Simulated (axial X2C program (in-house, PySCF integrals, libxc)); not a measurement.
# All-electron X2C curves of PbSi

What are the state, bond length, wavenumber and bond energy of PbSi, and what does spin–orbit coupling change?

Method: all-electron X2C, Pb dyall-v3z, Si dyall-v3z; program: an in-house X2C program for linear molecules on PySCF integrals.

All values are calculated.

## 1. The job

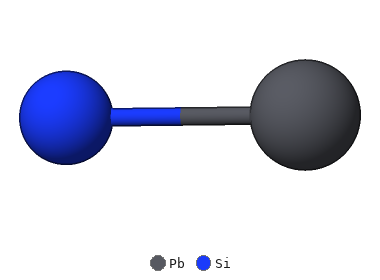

The two atoms at 2.600 Å (lead dark grey, silicon blue).

Contents of task.json:

```json
{"zs": [82, 14], "q": 0, "bas": ["dyall-v3z", "dyall-v3z"], "levels": ["PBE0", "HF", "LDA", "B97-3"], "cc": false, "r0": 2.6, "npts": 10, "nst": 2, "ntry": 6}
```

Keys: zs atomic numbers; q charge; bas basis sets; levels methods (HF also brings MP2); cc coupled cluster on or off; r0 starting distance in Å; npts points asked for on the curve; nst determinants followed; ntry starts of the search.

Launch:

```bash
python so2c.py task.json out
```

Spin-free means the one-electron spin-free X2C Hamiltonian; two-component (2c) means X2C with spin–orbit coupling and atomic mean-field two-electron Coulomb and Gaunt terms. Basis: Pb dyall-v3z contracted to [12s14p10d6f], Si dyall-v3z contracted to [8s7p2d1f]; Gaussian nuclei, density fitting. Masses: Pb 207.977 u, Si 27.977 u.

Notation: σ, π±, δ± give the projection m of an orbital's angular momentum (0, ±1, ±2), α and β its spin, Λ and M_S the sums; ω is the projection of a spinor's total angular momentum and Ω the sum. Logs are in hartree.

The results follow Hamiltonian by Hamiltonian and level by level.

## 2. Search for the lowest determinant

Determinants are compared with PBE0 at 2.600 Å.

Spin-free determinants:

```
ΔE (eV)           state                              open shells
   0.00  M_S = 1, Λ = 0           beyond closed shells: π+α, π-α
   0.35  M_S = 1, Λ = 1  beyond closed shells: σα, π+α, π+β, π-α
   0.53  M_S = 0, Λ = 1  beyond closed shells: σβ, π+α, π+β, π-α
   0.54  M_S = 0, Λ = 2           beyond closed shells: π+α, π+β
   0.54  M_S = 0, Λ = 0           beyond closed shells: π+β, π-α
   1.06  M_S = 2, Λ = 1   beyond closed shells: σα, 2 × π+α, π-α
   1.61  M_S = 1, Λ = 1   beyond closed shells: σβ, 2 × π+α, π-α
```

Two-component determinants:

```tsv
ΔE (eV)	state	open shells
0.00	Ω = 1	excess of +ω over −ω: ω = -1/2, ω = 3/2
0.21	Ω = 2	excess of +ω over −ω: ω = 1/2, ω = 3/2
0.39	Ω = 0	closed shell
0.56	Ω = 0	closed shell
1.08	Ω = 1	excess of +ω over −ω: 2 × ω = 1/2
1.63	Ω = 1	excess of +ω over −ω: 2 × ω = 1/2
1.66	Ω = 3	excess of +ω over −ω: 2 × ω = 3/2
```

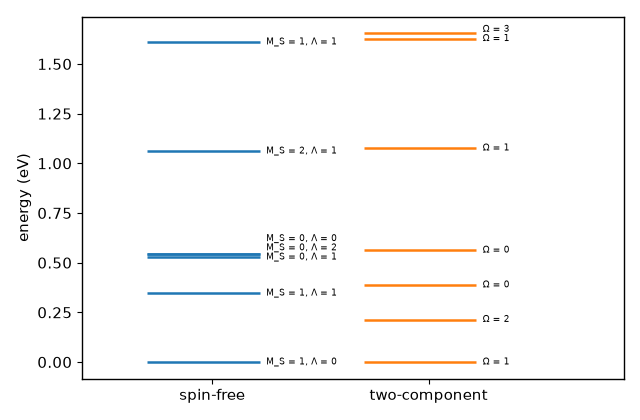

The determinants found, each set from its own lowest.

## 3. PBE0, spin-free

State followed: M_S = 1, Λ = 0 (beyond closed shells: π+α, π-α). The scan is laid around 2.550 Å, a first estimate of the minimum, and this SCF restarts from the orbitals of the search.

The SCF at the reference distance of 2.550 Å:

```text
spin-free X2C-1e  PBE0
basis functions 192  fitting functions 1132  grid points 5081
iter        total energy     max residual
   1     -21174.940143686     1.61e+01
   2     -21175.938299916     8.73e-03
   3     -21175.937614126     1.22e-02
   4     -21175.941184338     1.88e-03
   5     -21175.941200628     1.59e-03
   6     -21175.941305973     2.40e-04
   7     -21175.941308928     3.40e-05
   8     -21175.941308962     1.96e-05
   9     -21175.941308976     1.86e-06
  10     -21175.941308976     1.11e-06
converged
one-electron -29450.61059621  Coulomb 8452.17677346  exact exchange -102.35481499  xc functional -313.38617638  nuclear repulsion 238.23350515
```

Along the bond, energies from the lowest point:

| R (Å) | E (eV) | μ (D) | HOMO (eV) | LUMO (eV) | iterations |
| --- | --- | --- | --- | --- | --- |
| 2.219 | 0.9205 | -1.12 | -5.14 | -3.68 | 10 |
| 2.321 | 0.4117 | -1.28 | -5.18 | -3.52 | 10 |
| 2.397 | 0.1818 | -1.39 | -5.20 | -3.41 | 10 |
| 2.474 | 0.0519 | -1.49 | -5.21 | -3.31 | 10 |
| 2.550 | 0.0000 | -1.58 | -5.21 | -3.23 | 10 |
| 2.639 | 0.0158 | -1.68 | -5.20 | -3.14 | 10 |
| 2.728 | 0.0933 | -1.77 | -5.18 | -3.07 | 10 |
| 2.843 | 0.2571 | -1.88 | -5.14 | -2.98 | 11 |
| 2.983 | 0.5206 | -1.99 | -5.09 | -2.91 | 11 |
| 3.188 | 0.9650 | -2.13 | -4.99 | -2.98 | 13 |

Dipoles are positive if Si is the positive end.

Outer orbitals at the reference distance:

```csv
symmetry,occupied,ε (eV),atomic character
δ-α,yes,-23.56,100% Pb d
δ+α,yes,-23.56,100% Pb d
δ-β,yes,-23.44,100% Pb d
δ+β,yes,-23.44,100% Pb d
π-α,yes,-23.30,100% Pb d
π+α,yes,-23.30,100% Pb d
σα,yes,-23.30,99% Pb d
σβ,yes,-23.25,99% Pb d
π-β,yes,-23.20,100% Pb d
π+β,yes,-23.20,100% Pb d
σα,yes,-14.86,"58% Pb s, 27% Si s, 8% Si p"
σβ,yes,-13.85,"64% Pb s, 22% Si s, 8% Si p"
σα,yes,-11.13,"49% Si s, 24% Pb s, 15% Pb p"
σβ,yes,-10.21,"55% Si s, 18% Pb s, 17% Pb p"
π-α,yes,-5.88,"52% Si p, 43% Pb p, 3% Pb d"
π+α,yes,-5.88,"52% Si p, 43% Pb p, 3% Pb d"
σα,yes,-5.54,"49% Si p, 39% Pb p, 6% Si s"
σβ,yes,-5.21,"50% Si p, 39% Pb p, 6% Si s"
π-β,no,-3.23,"57% Pb p, 40% Si p"
π+β,no,-3.23,"57% Pb p, 40% Si p"
π-α,no,-2.26,"51% Pb p, 39% Si p, 5% Pb d"
π+α,no,-2.26,"51% Pb p, 39% Si p, 5% Pb d"
```

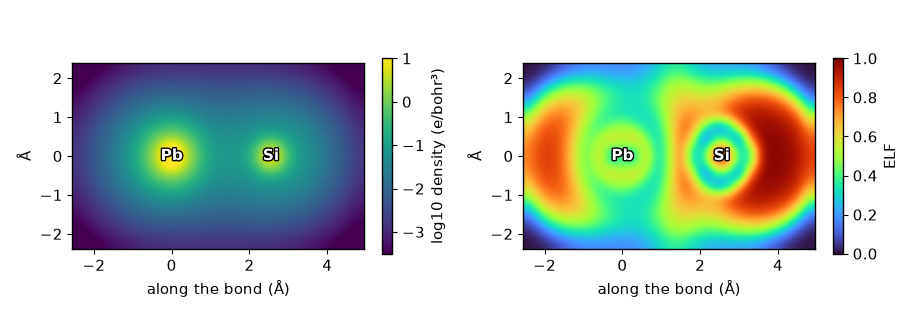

PBE0 fields in a plane through the axis, from a grid of 0.3 Å; Pb lies at z = 0 and Si at z = 2.550 Å; the ELF is damped to zero where the density is low.

Re = 2.574 Å, ωe = 325 cm⁻¹, ωexe = 0.766 cm⁻¹, Be = 0.1031 cm⁻¹, De = 2.59 eV, μ = -1.61 D.

## 4. HF, spin-free

Output at 2.550 Å:

```text
spin-free X2C-1e  HF
basis functions 192  fitting functions 1132  grid points 5081
iter        total energy     max residual
   1     -21169.619577570     6.38e-01
   2     -21169.658044680     1.18e-02
   3     -21169.659268072     9.42e-03
   4     -21169.659555908     1.45e-03
   5     -21169.659623533     5.39e-04
   6     -21169.659637682     1.86e-04
   7     -21169.659640186     1.50e-04
   8     -21169.659641386     1.05e-04
   9     -21169.659642174     5.77e-05
  10     -21169.659642484     2.52e-05
  11     -21169.659642555     4.36e-06
  12     -21169.659642559     9.34e-07
  13     -21169.659642559     3.71e-07
converged
one-electron -29450.66932161  Coulomb 8452.35846583  exact exchange -409.58229193  xc functional 0.00000000  nuclear repulsion 238.23350515
```

Re = 2.540 Å, ωe = 357 cm⁻¹, Be = 0.106 cm⁻¹, De = 0.943 eV, μ = -1.75 D.

## 5. LDA, spin-free

Output at 2.550 Å:

```text
spin-free X2C-1e  LDA
basis functions 192  fitting functions 1132  grid points 5081
iter        total energy     max residual
   1     -21162.646724541     1.56e+00
   2     -21162.667304756     1.89e-02
   3     -21162.655330067     2.04e-02
   4     -21162.652305235     2.02e-02
   5     -21162.668934930     1.45e-03
   6     -21162.668950173     4.24e-04
   7     -21162.668958737     3.22e-05
   8     -21162.668958748     2.94e-05
   9     -21162.668958773     5.05e-06
  10     -21162.668958774     4.13e-07
converged
one-electron -29448.70931156  Coulomb 8450.07769970  exact exchange 0.00000000  xc functional -402.27085206  nuclear repulsion 238.23350515
```

Re = 2.580 Å, ωe = 312 cm⁻¹, ωexe = 0.798 cm⁻¹, Be = 0.1027 cm⁻¹, De = 3.34 eV, μ = -1.22 D.

## 6. B97-3, spin-free

The SCF at the reference distance of 2.550 Å:

```text
spin-free X2C-1e  B97-3
basis functions 192  fitting functions 1132  grid points 5081
iter        total energy     max residual
   1     -21175.714435313     1.19e-01
   2     -21175.715431982     4.14e-03
   3     -21175.715374593     4.86e-03
   4     -21175.715544715     4.93e-04
   5     -21175.715544609     5.39e-04
   6     -21175.715558131     8.37e-05
   7     -21175.715558361     3.28e-05
   8     -21175.715558384     8.52e-06
   9     -21175.715558388     2.55e-06
  10     -21175.715558388     6.14e-07
converged
one-electron -29451.17740657  Coulomb 8452.75470326  exact exchange -110.25437319  xc functional -305.27198703  nuclear repulsion 238.23350515
```

Re = 2.594 Å, ωe = 315 cm⁻¹, ωexe = 0.717 cm⁻¹, Be = 0.1016 cm⁻¹, De = 2.61 eV, μ = -1.74 D.

## 7. Correlated methods, spin-free

Correlated methods: 18 electrons correlated (frozen shells, counted by type: Pb 5 s, 4 p, 2 d, 1 f; Si 2 s, 1 p), 202 virtual spinors in MP2.

MP2: No constants are quoted: fits of two degrees disagree.

## 8. A higher determinant, spin-free

State: M_S = 1, Λ = 1 (beyond closed shells: σα, π+α, π+β, π-α).

Output at the reference distance:

```text
spin-free X2C-1e  PBE0
basis functions 192  fitting functions 1132  grid points 5081
iter        total energy     max residual
   1     -21174.940877014     1.58e+01
   2     -21175.926957927     9.37e-03
   3     -21175.925544593     1.22e-02
   4     -21175.930003249     3.41e-03
   5     -21175.929965619     3.40e-03
   6     -21175.930355493     2.49e-04
   7     -21175.930361300     1.31e-04
   8     -21175.930364378     1.71e-04
   9     -21175.930367558     9.77e-05
  10     -21175.930374616     2.45e-05
  11     -21175.930374987     5.68e-06
  12     -21175.930374991     1.25e-06
  13     -21175.930374991     8.26e-07
converged
one-electron -29449.74887884  Coulomb 8451.28846707  exact exchange -102.34377638  xc functional -313.35969200  nuclear repulsion 238.23350515
```

| R (Å) | E above the lowest PBE0 point (eV) |
| --- | --- |
| 2.219 | 0.672 |
| 2.321 | 0.374 |
| 2.397 | 0.276 |
| 2.474 | 0.258 |
| 2.550 | 0.298 |
| 2.639 | 0.394 |
| 2.728 | 0.522 |
| 2.843 | 0.707 |
| 2.983 | 0.944 |

Re = 2.456 Å, ωe = 344 cm⁻¹, ωexe = 1.93 cm⁻¹, Be = 0.1134 cm⁻¹, μ = -1.42 D. Te = 0.26 eV.

## 9. The spin-free curves together

Energy (eV) of the followed determinant, spin-free, from each level's lowest point:

| R (Å) | PBE0 | HF | MP2 | LDA | B97-3 |
| --- | --- | --- | --- | --- | --- |
| 2.219 | 0.920 | 0.861 | 0.906 | 0.886 | 0.986 |
| 2.321 | 0.412 | 0.355 | 0.403 | 0.400 | 0.457 |
| 2.397 | 0.182 | 0.137 | 0.177 | 0.179 | 0.212 |
| 2.474 | 0.052 | 0.027 | 0.050 | 0.053 | 0.067 |
| 2.550 | 0.000 | 0.000 | 0.000 | 0.000 | 0.001 |
| 2.639 | 0.016 | 0.051 | 0.017 | 0.010 | 0.000 |
| 2.728 | 0.093 | 0.169 | 0.094 | 0.078 | 0.062 |
| 2.843 | 0.257 | 0.389 | 0.259 | 0.226 | 0.206 |
| 2.983 | 0.521 | 0.720 | 0.580 | 0.464 | 0.449 |
| 3.188 | 0.965 | 1.164 | 1.352 | 0.866 | 0.869 |

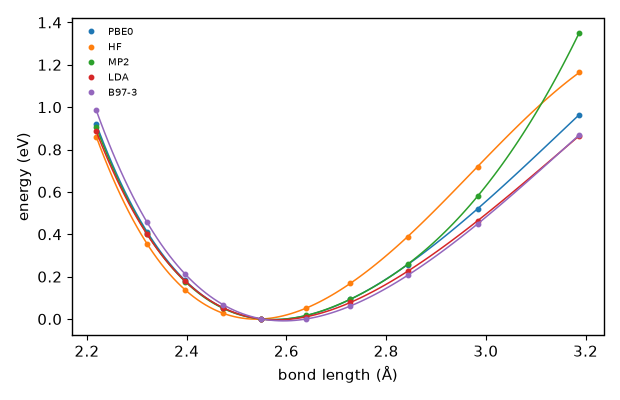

Curves of the followed state, spin-free, each from its own lowest point.

(Part 1 of 2 ends here.)

Run times: 13 timed runs behind this (inputs of 2 atoms) needed 4.4 to 45 s of wall time each (median 13 s), on one thread of Arm Neoverse N1. The hosts were shared with other jobs, which can slow a run.
